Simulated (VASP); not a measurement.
# 1T-PdTe2 monolayer and its bilayer, part 6 of 6

What are the lattice, gap and band positions of 1T-PdTe2 monolayer, and what does a second sheet change?

VASP 6.6.1, plane waves and PAW; the level of theory is named at each step.

So far. Step 12 (A rigid stacking): Energy at zero smearing: -11.30582 eV. Step 13 (Relaxing the bilayer): The run ended after 23 ionic steps, 0.083 eV below its first step, once the forces on the free atoms met EDIFFG = -0.004.

## Step 14: Levels and bands of the bilayer

Level of this step: optB86b-vdW; plane waves and PAW (Pd, Te) (VASP).

The same static run as for one sheet shows what the neighbour does to the levels.

INCAR reads:

```
SYSTEM = Te2Pd
PREC = Normal
ENCUT = 350
EDIFF = 1E-06
NELM = 120
ISMEAR = 0
SIGMA = 0.03
LREAL = .FALSE.
ALGO = Fast
GGA = MK
AGGAC = 0
LUSE_VDW = .TRUE.
PARAM1 = 0.1234
PARAM2 = 1
LASPH = .TRUE.
NBANDS = 28
LORBIT = 11
LWAVE = .FALSE.
LCHARG = .FALSE.
KPAR = 4
IDIPOL = 3
LDIPOL = .TRUE.
DIPOL = 0.5 0.5 0.5
LVHAR = .TRUE.
LVACPOTAV = .TRUE.
NEDOS = 1500
```

POSCAR reads:

```
Te2Pd
1.0
    3.9694451875      0.0000000000      0.0000000000
   -1.9847225937      3.4376403713      0.0000000000
    0.0000000000      0.0000000000     25.7258179120
Pd Te
2 4
Direct
    0.0000000000      0.0000000000      0.3932883766
    0.3333333300      0.6666666700      0.6067322847
    0.3333333300      0.6666666700      0.3376937063
    0.6666666700      0.3333333300      0.4485239759
    0.0000000000      0.0000000000      0.5516825384
    0.6666666700      0.3333333300      0.6620791181
```

KPOINTS reads:

```
Automatic mesh
0
Gamma
9 9 1
0 0 0
```

KPOINTS_OPT reads:

```
Line mode
14
Line-mode
Reciprocal
  0.00000000   0.00000000   0.00000000 GAMMA
  0.50000000   0.00000000   0.00000000 M

  0.50000000   0.00000000   0.00000000 M
  0.33333333   0.33333333   0.00000000 K

  0.33333333   0.33333333   0.00000000 K
  0.00000000   0.00000000   0.00000000 GAMMA
```

Potentials, in the order of the species: Pd and Te (PBE family, release 64).

On the command line:

```console
$ mpirun -np 4 vasp_std
```

What it wrote:

```text
[... set-up lines as in an earlier step ...]
 entering main loop
       N       E                     dE             d eps       ncg     rms          rms(c)
DAV:   1     0.265247870885E+03    0.26525E+03   -0.13141E+04   672   0.895E+02
DAV:   2     0.957194034286E+01   -0.25568E+03   -0.24746E+03   928   0.194E+02
DAV:   3    -0.113323550107E+02   -0.20904E+02   -0.20457E+02   780   0.603E+01
DAV:   4    -0.119917296068E+02   -0.65937E+00   -0.65657E+00   884   0.114E+01
DAV:   5    -0.120052598083E+02   -0.13530E-01   -0.13518E-01   884   0.179E+00    0.146E+01
RMM:   6    -0.117059757594E+02    0.29928E+00   -0.33073E+00   683   0.101E+01    0.948E+00
RMM:   7    -0.116763563564E+02    0.29619E-01   -0.20103E+00   690   0.730E+00    0.516E+00
RMM:   8    -0.117020057063E+02   -0.25649E-01   -0.83701E-01   726   0.539E+00    0.273E+00
RMM:   9    -0.113962180444E+02    0.30579E+00   -0.86291E-02   736   0.126E+00    0.508E-01
RMM:  10    -0.113927731443E+02    0.34449E-02   -0.99350E-03   780   0.466E-01    0.343E-01
RMM:  11    -0.113926806497E+02    0.92495E-04   -0.50895E-03   753   0.338E-01    0.148E-01
RMM:  12    -0.113920703373E+02    0.61031E-03   -0.12120E-03   756   0.164E-01    0.514E-02
RMM:  13    -0.113919082703E+02    0.16207E-03   -0.31642E-04   813   0.900E-02    0.254E-02
RMM:  14    -0.113918237658E+02    0.84505E-04   -0.82088E-05   823   0.373E-02    0.163E-02
RMM:  15    -0.113917685857E+02    0.55180E-04   -0.29025E-05   773   0.205E-02    0.711E-03
RMM:  16    -0.113917661567E+02    0.24290E-05   -0.76084E-06   621   0.104E-02    0.447E-03
RMM:  17    -0.113917865864E+02   -0.20430E-04   -0.36121E-06   534   0.816E-03    0.242E-03
RMM:  18    -0.113918382310E+02   -0.51645E-04   -0.45633E-06   561   0.813E-03    0.120E-03
RMM:  19    -0.113918849980E+02   -0.46767E-04   -0.93269E-06   591   0.935E-03    0.756E-04
RMM:  20    -0.113918985260E+02   -0.13528E-04   -0.53422E-06   557   0.690E-03    0.492E-04
RMM:  21    -0.113918992418E+02   -0.71578E-06   -0.30211E-07   383   0.244E-03
 [... a notice as in an earlier step ...]

   1 F= -.11391899E+02 E0= -.11389855E+02  d E =-.408935E-02
 Start KPOINTS_OPT (optional k-point list driver)
k-point batch [1-12\42]
       N       E                     dE             ncg
DAV:   1     0.120596729909E+04   -0.34106E+04      672
DAV:   2    -0.182723246121E+04   -0.30332E+04      884
DAV:   3    -0.211312309757E+04   -0.28589E+03      824
DAV:   4    -0.212465350342E+04   -0.11530E+02      872
DAV:   5    -0.212493507228E+04   -0.28157E+00      924
DAV:   6    -0.212494202913E+04   -0.69569E-02      908
DAV:   7    -0.212494234117E+04   -0.31203E-03      944
DAV:   8    -0.212494235785E+04   -0.16685E-04      900
DAV:   9    -0.212494235834E+04   -0.48368E-06      528
[...]
k-point batch [37-42\42]
       N       E                     dE             ncg
DAV:   1     0.582433647153E+04   -0.14448E+03      336
DAV:   2     0.432541990062E+04   -0.14989E+04      424
DAV:   3     0.417939500417E+04   -0.14602E+03      424
DAV:   4     0.417353080690E+04   -0.58642E+01      416
DAV:   5     0.417337175413E+04   -0.15905E+00      460
DAV:   6     0.417336734054E+04   -0.44136E-02      428
DAV:   7     0.417336710232E+04   -0.23822E-03      468
DAV:   8     0.417336708992E+04   -0.12404E-04      432
DAV:   9     0.417336708935E+04   -0.56846E-06      296
```

It took 60 s on 4 MPI ranks of Intel Xeon 6975P-C (Granite Rapids), shared host; peak memory 1.8 GiB.

From OUTCAR (step 14):

```text
   NELECT =      44.0000    total number of electrons

 dipolmoment           0.000000      0.000000     -0.000510 electrons x Angstroem

 E-fermi :   0.6286

 k-point     1 :       0.0000    0.0000    0.0000
  band No.  band energies     occupation
    ...
     15      -1.8179      2.00000
     16      -1.2978      2.00000
     17      -0.7176      2.00000
     18       0.3061      2.00000
     19       0.3061      2.00000
     20       0.7131      0.00007
     21       0.7131      0.00007
     22       1.1233      0.00000
     23       2.0615      0.00000
     24       2.0615      0.00000
    ...

Total vdW correction in eV:      9.1514663

  Total        0.2000039      0.2000039     -0.1913731      0.0000000     -0.0000000     -0.0000000
  in kB        0.9128293      0.9128293     -0.8734379      0.0000000     -0.0000000     -0.0000000
  external PRESSURE =       0.3174069 kB  Pullay stress =       0.0000000 kB

 POSITION                                       TOTAL-FORCE (eV/Angst)
 -----------------------------------------------------------------------------------
      0.00000      0.00000     10.11767         0.000000      0.000000     -0.001213
     -0.00000      2.29176     15.60868         0.000000     -0.000000      0.002934
     -0.00000      2.29176      8.68745        -0.000000      0.000000     -0.001038
      1.98472      1.14588     11.53865        -0.000000      0.000000     -0.000710
      0.00000      0.00000     14.19248         0.000000      0.000000     -0.000081
      1.98472      1.14588     17.03253         0.000000      0.000000      0.000107
 -----------------------------------------------------------------------------------
    total drift:                                0.000004     -0.000000     -0.000882

  FREE ENERGIE OF THE ION-ELECTRON SYSTEM (eV)
  ---------------------------------------------------
  free  energy   TOTEN  =       -11.3918992418 eV

  energy  without entropy=      -11.3878098885  energy(sigma->0) =      -11.38985457

Total vdW correction in eV:      9.1514884

 vacuum level on the upper side and lower side of the slab         5.361         5.368

[... 8 parts as in an earlier step ...]

[... 9 further parts left out ...]
```

This step gave:

| Quantity | Value |
| --- | --- |
| electronic cycles | 21 |
| Fermi energy | 0.6286 eV |
| dipole moment | 0, 0, -5.10e-4 e·Å |
| vacuum levels | 5.361, 5.368 eV |
| work functions of the upper and lower face | 4.732, 4.739 eV |

Electronic bands along the path, in eV, zero at the Fermi level; # counts the bands kept:

```csv
point,#15,#16,#17,#18,#19,#20,#21,#22
Γ,-0.32,0.08,0.08,0.49,1.43,1.43,1.77,1.77
M,-2.33,-2.04,-1.84,-1.58,0.84,0.91,1.17,1.73
K,-2.37,-1.97,-1.82,-1.76,-0.04,0.40,0.47,1.24
Γ,-0.32,0.08,0.08,0.49,1.43,1.43,1.77,1.77
```

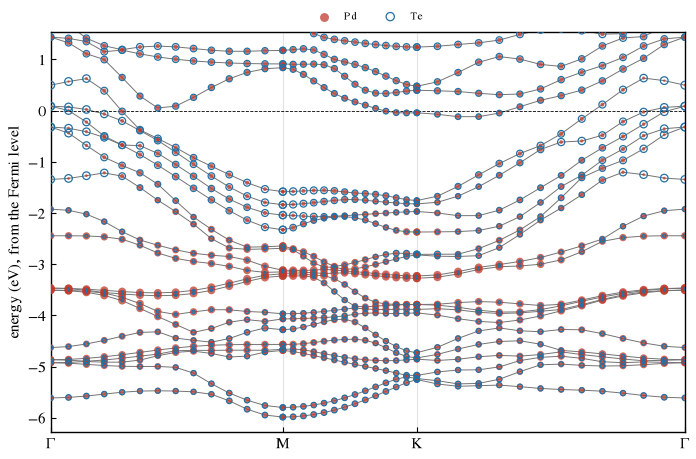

Electronic bands along the path; dots are coloured as in the legend, and their area grows with the weight.

The planar average of the electrostatic potential oscillates, so the rows of the table below give means over windows of 2.5 Å about each position, cut where the curve ends. Its maxima inside the range that stand out by 2 % of the span (Å: eV): 9.5: -7.60, 10.6: -7.85, 12.9: 1.86, 15.1: -7.94, 16.2: -7.73. Its minima: 8.7: -14.0, 10.1: -9.55, 11.5: -14.2, 14.3: -14.2, 15.7: -9.59, 17.0: -14.1.

Zero at the Fermi level. The planar average of the electrostatic potential by height; means over each step:

| height (Å) | planar average of the electrostatic potential (eV) |
| --- | --- |
| 0.0 | 4.74 |
| 2.5 | 4.74 |
| 5.0 | 4.73 |
| 7.5 | -1.04 |
| 10.0 | -9.57 |
| 12.5 | -5.09 |
| 15.0 | -10.2 |
| 17.5 | -5.54 |
| 20.0 | 4.65 |
| 22.5 | 4.73 |
| 25.0 | 4.73 |

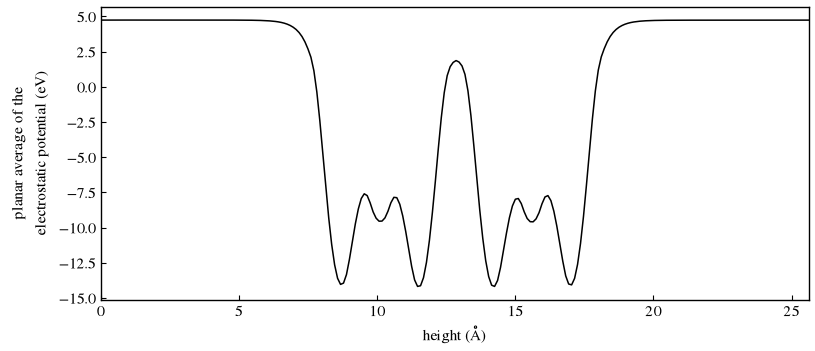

Planar average of the electrostatic potential, plotted against height.

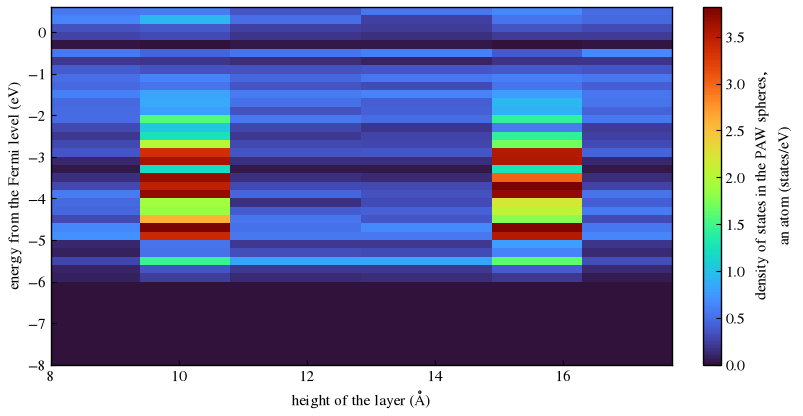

Density of states in the PAW spheres, an atom over height of the layer and energy from the Fermi level.

The map of layer states is cut here 0.5 eV above the Fermi level, so it leaves out the states above that.

The vacuum level lies 4.73 eV above the Fermi level at the upper face; both faces agree, as the slab has next to no dipole.

The program found no field-free point at its default tolerance, but its printed level agrees with the flat part of the planar average.

On this mesh the fine structure of the density of states is sampling noise, and high empty states may be cut by the number of bands.

## Step 15: Putting the energies together

This step: monolayer and bilayer, optB86b-vdW; plane waves and PAW + nonlocal (VASP 6.6.1).

This step runs nothing: it gathers the runs above.

This step gave:

| Quantity | Value |
| --- | --- |
| polarisability per area of the slab or monolayer | 0.4494 Å |
| gap with spin orbit | 0 eV |
| binding energy | -38.56 meV/Å² |
| interlayer gap | 2.654 Å |
| bilayer gap | 0 eV |
| bilayer level below vacuum | 4.732 eV |
| lattice a | 3.969 Å |
| lattice b | 3.969 Å |
| thickness | 2.813 Å |
| monolayer gap | 0.1339 eV |
| ionisation potential at the upper face | 4.662 eV |

VASP counts both for electrons: a positive EFIELD is a field along -c, and a positive dipole, in electrons times A, points along -c. Field, by row:

| EFIELD (eV/Å) | dipole along z of the monolayer (e Å) | energy change of the monolayer (eV) |
| --- | --- | --- |
| -0.1 | -0.04259 | -0.002134 |
| 0 | 0 | 0 |
| 0.1 | 0.04259 | -0.002134 |

Rigid sheets, 3.1 Å apart. Stackings, by row:

| stacking | energy above the lowest (meV/Å²) |
| --- | --- |
| turned by 180 degrees, shift 0.33 0.67 | 0 |
| same orientation, shift 0.00 0.00 | 1.847 |
| same orientation, shift 0.67 0.33 | 3.423 |
| same orientation, shift 0.33 0.67 | 5.819 |
| turned by 180 degrees, shift 0.00 0.00 | 14.01 |

The polarisability is the slope of the dipole against the field, as a volume for each unit of area.

## Step 16: Outcome

| Quantity | Value |
| --- | --- |
| lattice a | 3.97 Å |
| monolayer gap | 0.134 eV |
| gap with spin orbit | 0 eV |
| binding energy | -38.6 meV/Å² |
| interlayer gap | 2.65 Å |
| bilayer gap | 0 eV |
| polarisability per area of the slab or monolayer | 0.449 Å |

**Reading.** The monolayer relaxes to a = 3.969 Å and has a gap of 0.13 eV (0.00 eV with spin-orbit coupling). The ionisation potential is 4.66 eV at both faces. Of 5 rigid stackings the lowest has the upper sheet turned by 180 degrees and shifted by (0.33, 0.67) in cell vectors, and the highest lies 14.0 meV/Å² above it. Relaxed, the sheets lie 2.65 Å apart and bind by 38.6 meV/Å². The next stacking lies close, and only the lowest was relaxed, so the order could change. The second sheet narrows the gap, to 0.00 eV. All runs are without spin polarisation. The bilayer keeps the monolayer's lattice, and only high-symmetry stackings were tried. Semilocal gaps are too small. Levels against the vacuum, binding and the bilayer's gap are without spin-orbit coupling.

[Lines on the potential files, build, host, timing and source positions are cut from VASP's logs without a mark.]

[Logs are printed without paths, hosts, clocks, repeated set-up lines and the standing remarks that a program may print on its own settings, such as how far it seeks lower states.]

[Hosts, paths, dates, database ids (printed as entryN), source tags and the programs' standing remarks are cut or masked in the printed files.]

[Runs that stopped without an error message from VASP are left out.]

[In band tables of VASP the shares of atoms and orbitals are scaled to a sum of 1 inside the atoms' spheres.]
